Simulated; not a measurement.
# An AlN sheet with Ca on it: what is left of the bands

An AlN sheet with Ca bound on top of an atom in a cell of 15 atoms. Each dot is a state of the changed cell, its area the share of a small-cell state at that wave vector; grey lines are the bands of the unchanged cell, joined by number, so that crossings can look like narrow gaps. Computed with PBEsol (a plane-wave cutoff of 420 eV and 6 × 6 × 1 k-points). Zero is the highest filled state on the path of each.

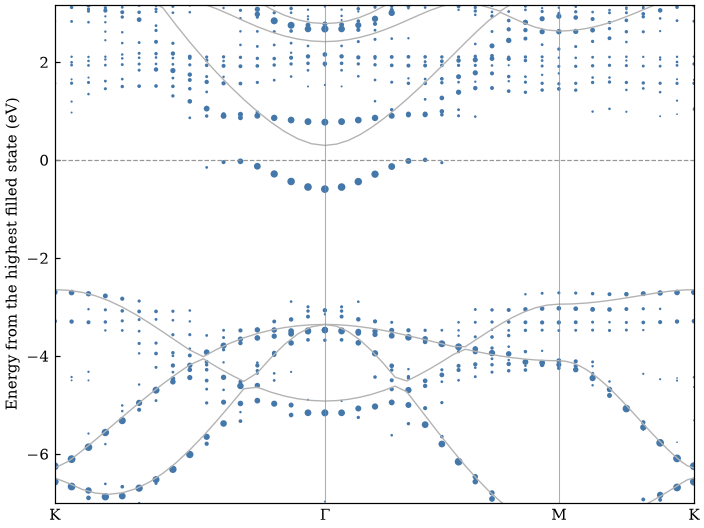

The thin lines are moved down by 2.65 eV to bring them onto the weight, since the highest filled state of the changed cell isn't the top of an AlN sheet's own bands. Of the filled weight down to −5.0 eV, 6 % lies in levels that hold at least 0.8 of a state, those at one energy counted together, and 73 % in fragments under 0.5. So the Ca atom mixes the small cell's wave vectors strongly. On this path the gap is 0.77 eV, against 2.94 eV in the unchanged cell. Levels brought in by the Ca atom can lie inside the old gap and count here. The supercell holds 15 atoms, so neighbouring copies of the change are close and the picture is that of a high concentration. Spin–orbit coupling is left out.

Run times and hardware (cutoff 420 eV), all on 8 threads of Arm Neoverse N1, shared host:

| run | level | formula | atoms | k-mesh | wall time |
| --- | --- | --- | --- | --- | --- |
| SCF, fields at the nuclei, bands and DOS | PBEsol | AlN | 2 | 24×24×1 | 4.6 s |
| SCF, states at listed k-points, fields at the nuclei and DOS | PBEsol, spin-polarised | CaAl7N7 | 15 | 6×6×1 | 5 min |
